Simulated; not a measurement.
# Sb2Se: the cost of one run

Program: an electronic-structure code. Level of theory: DFT PBE, scalar-relativistic, plane waves, PAW. These are calculated values, not measurements.

### Step 1. The structure to begin with

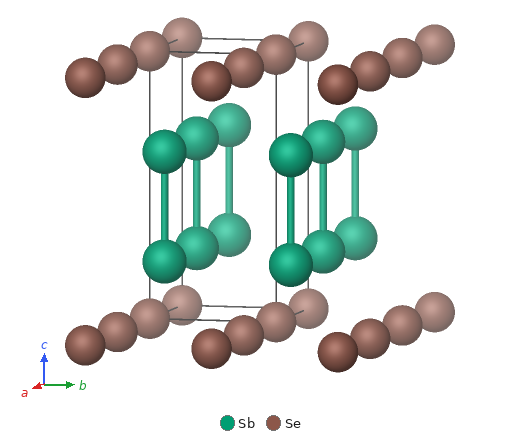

The starting structure, seen slightly off an axis (antimony teal, selenium brown). 3×2×1 cells are drawn. Atoms on the faces are drawn again on the opposite ones.

Structure file:

```cif
data_structure
_symmetry_space_group_name_H-M 'P4/mmm'
_symmetry_Int_Tables_number 123
_cell_length_a 3.4254
_cell_length_b 3.4254
_cell_length_c 7.0675
_cell_angle_alpha 90.000
_cell_angle_beta 90.000
_cell_angle_gamma 90.000
_cell_volume 82.93
loop_
_atom_site_label
_atom_site_type_symbol
_atom_site_symmetry_multiplicity
_atom_site_Wyckoff_symbol
_atom_site_fract_x
_atom_site_fract_y
_atom_site_fract_z
_atom_site_occupancy
Sb1 Sb 2 h 0.50000 0.50000 0.29500 1
Se1 Se 1 a 0.00000 0.00000 0.00000 1
```

Recipe of the guess: species swapped into a database cell of Ga2Cu (P4/mmm, No. 123), with Sb on the Ga sites and Se on the Cu sites. Lengths come from tabulated atomic sizes and are only a guess.

### Step 2. The guess as it stands, on a coarse mesh

Input file input.yaml:

```yaml
crystal:
  lattice:
    - [3.42543288, 0.0, 0.0]
    - [0.0, 3.42543288, 0.0]
    - [0.0, 0.0, 7.06752789]
  atoms:
    - { symbol: Sb, position: [0.5, 0.5, 0.29499999] }
    - { symbol: Sb, position: [0.5, 0.5, 0.70500001] }
    - { symbol: Se, position: [0.0, 0.0, 0.0] }
basis:
  ecutwfc: 420
kpoints:
  mp_grid: { grid: [6, 6, 4] }
hamiltonian:
  xc: pbe
scf:
  occupations: { method: gaussian, width: 0.1 }
  lower_state_search: "off"
output:
  forces: true
  stress: true
  eigenvalues: true
```

Command:

```sh
$ dft run input.yaml --threads 1 --pin off --max-ram 2560MiB --backend cpu --events-out ev --progress --plain --runs-dir out
```

**Question.** How long does this run take on 1 thread of Arm Neoverse V1, shared host, and how much memory does it need?

About 3.8 s, with a peak of 0.35 GiB.
